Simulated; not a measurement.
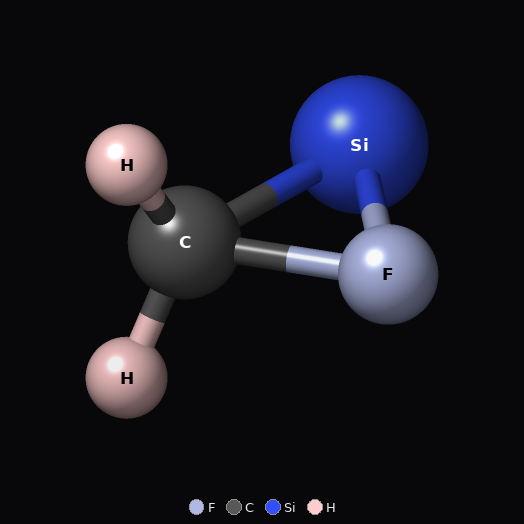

The species has charge +1 and is a spin singlet. Computed geometry: PBE0-D4/def2-TZVP optimisation. No frequency run is at hand to confirm it as a minimum. Level of theory: RKS PBE0-D4/def2-TZVPP.

Question: What is the HOMO energy (Kohn–Sham orbital)?

Answer: −14.60 eV.

Question: What is the HOMO–LUMO gap?

Answer: 5.45 eV.

The PBE0-D4/def2-TZVPP run behind this (5 atoms in its input) needed 1.1 s of wall time on 2 threads of Intel Xeon 6975P-C. The host was shared, so the time is rough. The program was a development build.
